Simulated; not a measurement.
## Lu: single-point calculation

Lu (Fd-3m, 2 atoms in the cell), computed with DFT, PBEsol, all-electron datasets made for the crystal, no spin polarisation.

Figures and captions count atoms from 1; the log counts them from 0 in places.

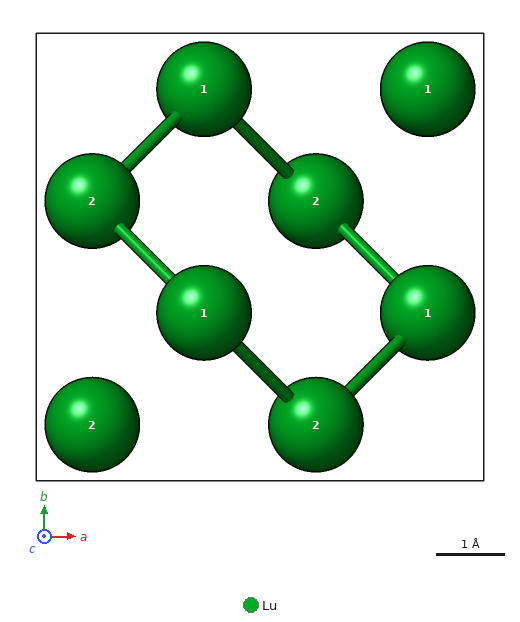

Fig. 1: The structure as given in the input (ball-and-stick view of the cell 4 times as large as that of the calculation, set on its symmetry axes, along the c axis; atoms are numbered from 1 in the order of the input). An atom can appear more than once, as a periodic image. Near neighbours in the periodic cell (some may lie outside the picture): Lu has 4 Lu at 2.85 Å.

### The input
```yaml
crystal:
  lattice:
    - [0.0, 3.295741413, 3.295741413]
    - [3.295741413, 0.0, 3.295741413]
    - [3.295741413, 3.295741413, 0.0]
  atoms:
    - { symbol: Lu, position: [-0.125, -0.125, -0.125] }
    - { symbol: Lu, position: [0.125, 0.125, 0.125] }
kpoints:
  mp_grid: { grid: [10, 10, 10] }
scf:
  occupations: { method: fermi_dirac, width: 0.05 }
  n_extra_bands: 4
hamiltonian:
  xc: pbesol
  pseudopotentials: { kind: all_electron, datasets: crystal }
output:
  forces: true
  stress: true
  eigenvalues: true
accuracy: medium
```

Machine: 1 thread of Intel Xeon (Sapphire Rapids), 32 GiB of memory available, shared host.

Run as:
```bash
dft run input.yaml --threads 1 --pin off --max-ram 2048MiB --backend cpu --events-out ev --progress --plain --runs-dir out
```

### The program's output
```
hamiltonian.pseudopotentials.datasets: crystal makes datasets for this crystal and solves the spheres of its atoms anew in each pass: cutoff 340.0 eV, the density's 1360.0 eV; recipe 6db4e59d017f.33, for an error of 0.50 meV an atom under PBE, 1.0 meV for the cell; an energy difference from a run of another recipe may be off by several times the error for the cell, under r2SCAN by more, where some 0.1 meV an atom stays at smaller errors; Lu in spheres of 1.376 Å, 25 of its electrons in bands
scf.n_extra_bands = 4 over 25 filled bands (N_el = 50.0): the run solves 29 bands
Engine: dft, x86_64-unknown-linux-gnu
Pseudopotentials: kind: all_electron
Pseudopotential: Lu, paw, valence charge 25, recommended cutoff 340 eV (normal), crystal/all_electron/pbesol/scalar/gaussian/Lu, Koelling and Harmon's equation, gaussian nucleus
Functional definition: PBEsol
  exchange = pbesol_x
  correlation = pbesol_c
Crystal: 2 atoms, lattice volume = 71.596 Å³
Basis set: ecut = 340 eV, 965 PW (Γ), exchange–correlation on 60×60×60 points (8 copies of the dense FFT grid, shifted against one another)
Bands: 29, of which v1, the nominal top of the filled ones, is band 25 counted from 1 (24 counted from 0)
Symmetry: 48 space group operations
Space group: Fd-3m (ITA 227), of the structure as read, at distance tolerance 4.2e-5 Å
k-points: 47 of 1000
Non-local potential: Lu, projectors of the file, l = 0: 2, l = 1: 2, l = 2: 1, l = 3: 2
PAW form: soft (Blöchl's): semilocal exchange-correlation on the pseudo side does not see the compensation charge
PAW one-centre angular grid: Lu, 590 points (default); XC on its mesh's 1827 points in the sphere
Initial density: superposition of atomic densities (neutral atoms: chi_scale 0, normalization atom)
Initial wavefunctions: pseudopotential atomic-orbital guess
Functional: x = pbesol(κ = 0.804, μ = 0.12345679012345678), c = pbesol(β = 0.046)
iter 1 solved again at ethr=3.73e-4 eV; its pass at ethr=1.00e-1 eV (dr2=1.87e-1 eV) is discarded
SCF iter   1: F=—  HF=-792239.934348 eV  |F-HF|=—  |Δ(HF+E_count)|=         —  Δρ=1.36e-2  dr2=1.72e-1  ethr=3.73e-4  ⟨swp⟩=4.6  Hψ=6983  notcnv=0
preconditioner: auto → LDOS  [metal: Δε(μ)=0.016 eV  Ē_g=11.280 eV  σ=0.050 eV  W_gap=0.08  n_scr=14 (ndim 8)  ℏωp=29.8 eV  f_vac=0.032  D(μ)=3.07/eV (n_scr^D=26)  β→1.0]
SCF iter   2: F=—  HF=-792239.917885 eV  |F-HF|=—  |Δ(HF+E_count)|=   1.65e-2  Δρ=8.60e-3  dr2=3.81e-2  ethr=3.44e-4  ⟨swp⟩=3.7  Hψ=4131  notcnv=0
preconditioner: auto → Kerker (q_TF=auto, 2.570 Å⁻¹)  [metal: Δε(μ)=0.008 eV  Ē_g=11.853 eV  σ=0.050 eV  W_gap=0.04  n_scr=14 (ndim 8)  ℏωp=29.8 eV  f_vac=0.008  D(μ)=3.28/eV (n_scr^D=26)  β→0.5]
SCF iter   3: F=—  HF=-792239.898256 eV  |F-HF|=—  |Δ(HF+E_count)|=   1.96e-2  Δρ=2.09e-3  dr2=6.19e-3  ethr=7.63e-5  ⟨swp⟩=3.0  Hψ=4383  notcnv=0
SCF iter   4: F=—  HF=-792239.892964 eV  |F-HF|=—  |Δ(HF+E_count)|=   5.29e-3  Δρ=1.38e-3  dr2=1.95e-3  ethr=1.24e-5  ⟨swp⟩=3.0  Hψ=3695  notcnv=0
SCF iter   5: F=—  HF=-792239.896127 eV  |F-HF|=—  |Δ(HF+E_count)|=   3.16e-3  Δρ=4.38e-4  dr2=2.76e-4  ethr=3.90e-6  ⟨swp⟩=3.0  Hψ=2745  notcnv=0
SCF iter   6: F=—  HF=-792239.896144 eV  |F-HF|=—  |Δ(HF+E_count)|=   1.72e-5  Δρ=2.59e-4  dr2=1.09e-4  ethr=5.53e-7  ⟨swp⟩=2.3  Hψ=3031  notcnv=0
iter 7 solved again at ethr=2.17e-8 eV; its pass at ethr=2.18e-7 eV (dr2=1.09e-5 eV) is discarded
SCF iter   7: F=—  HF=-792239.896091 eV  |F-HF|=—  |Δ(HF+E_count)|=   5.25e-5  Δρ=8.21e-5  dr2=1.10e-5  ethr=2.17e-8  ⟨swp⟩=2.1  Hψ=6034  notcnv=0
SCF iter   8: F=—  HF=-792239.896097 eV  |F-HF|=—  |Δ(HF+E_count)|=   6.01e-6  Δρ=2.04e-5  dr2=6.76e-7  ethr=2.17e-8  ⟨swp⟩=3.1  Hψ=2763  notcnv=0
SCF iter   9: F=-792239.896097 eV  HF=-792239.896097 eV  |F-HF|=1.86e-9  |Δ(HF+E_count)|=   1.47e-7  Δρ=6.08e-6  dr2=2.80e-8  ethr=1.35e-9  ⟨swp⟩=4.0  Hψ=3484  notcnv=0
SCF 1 converged in 9 iterations: F = -792239.896098 eV  dr2 = 2.80e-8
  Residual-converged pass: ⟨swp⟩=4.7  Hψ=3662  notcnv=0  max |occ|·‖R‖ = 5.2e-6 eV (tolerance 5.3e-6 eV)  dr2=2.81e-8  dr2_onsite=1.21e-8  max |Δocc| = 1.2e-9
  greatest PAW one-centre occupation: 0.997 electrons in one spin orbital (limit 2), on the Lu atom at site 1 (counted from 0), in its partial waves of l = 0
```

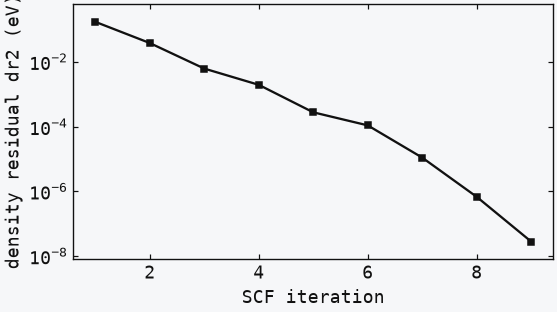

Fig. 2: Convergence of the self-consistent field: density residual dr2 against the SCF iteration. The residual falls at every step.

```
SCF converged after 9 iterations
Free energy (F): -792239.896098 eV
Harris-Foulkes:  -792239.896098 eV  (|F-HF|=1.86e-9)
Internal energy: -792239.869409 eV  (E = F + TS)
E sigma→0 (E₀):  -792239.882754 eV
Entropy (-TS):   -0.026688 eV (-13.344 meV/atom)
Past the cutoff: the bands carry plane waves up to 1.75 times it, of which those up to 1.5 times it add -0.001034 eV an atom, each by itself; the spheres take 0.000467 eV an atom off the energy for waves past 1.75 times it
By the cutoff:   a pressure is off by up to 0.007 GPa (1.2 times the spheres' own share and the shells' term, over an atom's volume, and 0.004 GPa: a bound that held against runs at twice the plane waves)
Past the cutoffs: a stress includes 0.0034 GPa for waves and charges beyond them, in addition to the slope of what the spheres take
In the spheres:  the bands' charges fall short by 3.4e-7 e at most (sound up to 1e-3)
Fermi energy:    11.232060 eV
--- Per-component energies (eV) ---
  E_band       = -153.217930
  E_kinetic    = 435.104646
  E_local      = -10756.340000  (includes V_loc(G=0)·N_el)
  E_nonlocal   = -3173.384103
  E_hartree    = 5207.634502
  E_xc         = -155.484742
  E_vxc        = -202.930253  (∫ρ·V_xc dr)
  E_paw        = -806119.401243  (= ΣΔE_a)
  E_vpaw       = -26547.876857  (= ΣTr[D̂ρ^β])
  E_ewald      = -7354.944266
  E_smearing   = -0.026688  (= −TS)
  E_closure    = 29676.945796  (closes the sum)
  Σ components = -792239.896098   (vs F -792239.896098, Δ=0.00e0)
  The terms above E_closure are by the made datasets' own strengths, without shells solved beside the bands.
--- Forces (eV/Å), atoms counted from 1 ---
  atom   1  Lu     0.00000000    -0.00000000     0.00000000
  atom   2  Lu     0.00000000     0.00000000     0.00000000
  max |Σ_I F_I| component: 3.70e-17 eV/Å
--- Stress (GPa, compression-positive) ---
        2.620193       0.000000      -0.000000
        0.000000       2.620193       0.000000
       -0.000000       0.000000       2.620193
  P = ⅓ Tr σ = 2.6202 GPa (26.202 kbar)
--- Band table (eV; the first three rows and the last of 47) ---
  k-point 0: bands = ["-45.4937", "-45.2793", "-16.4695", "-16.4695", "-16.4695", "-15.7590", "-15.7590", "-15.7590", "5.6240", "5.7245", "5.7245", "5.7245", "5.7647", "5.7647", "5.7647", "5.8431", "5.8431", "5.8431", "5.8741", "5.8741", "5.8741", "5.8795", "6.3194", "11.3527", "11.3527", "11.9701", "11.9701", "11.9701"]
  k-point 1: bands = ["-45.4898", "-45.2832", "-16.4779", "-16.4779", "-16.4689", "-15.7612", "-15.7501", "-15.7501", "5.6337", "5.7233", "5.7233", "5.7248", "5.7634", "5.7690", "5.7690", "5.8385", "5.8385", "5.8418", "5.8731", "5.8731", "5.8739", "5.8781", "6.4504", "11.2576", "11.2576", "11.9289", "12.1446", "12.1446"]
  k-point 2: bands = ["-45.4789", "-45.2944", "-16.4989", "-16.4989", "-16.4674", "-15.7668", "-15.7277", "-15.7277", "5.6522", "5.7224", "5.7224", "5.7257", "5.7595", "5.7773", "5.7773", "5.8278", "5.8278", "5.8376", "5.8697", "5.8697", "5.8733", "5.8746", "6.8382", "11.1537", "11.1537", "11.8418", "12.3924", "12.3924"]
  k-point 46: bands = ["-45.3871", "-45.3871", "-16.6313", "-16.6313", "-16.1241", "-16.1241", "-15.5906", "-15.5906", "5.7095", "5.7095", "5.7426", "5.7426", "5.7584", "5.7584", "5.7930", "5.7930", "5.8186", "5.8186", "5.8421", "5.8421", "5.8660", "5.8660", "10.1499", "10.1499", "10.4587", "10.4587", "12.5623", "12.5623"]
```

### Key numbers

- outcome: converged
- space group (tolerance 0.01 Å): Fd-3m (227)
- electrons in bands (core shells apart): 50
- free energy: −792239.8961 eV
- Fermi energy: 11.232 eV
- pressure: 2.62 GPa
- largest force (length of the vector): under 0.001 eV/Å
- wall time: 13 s
- peak memory: 0.62 GiB

Settings chosen away from the usual ones: scf.n_extra_bands = 4, accuracy = "medium".
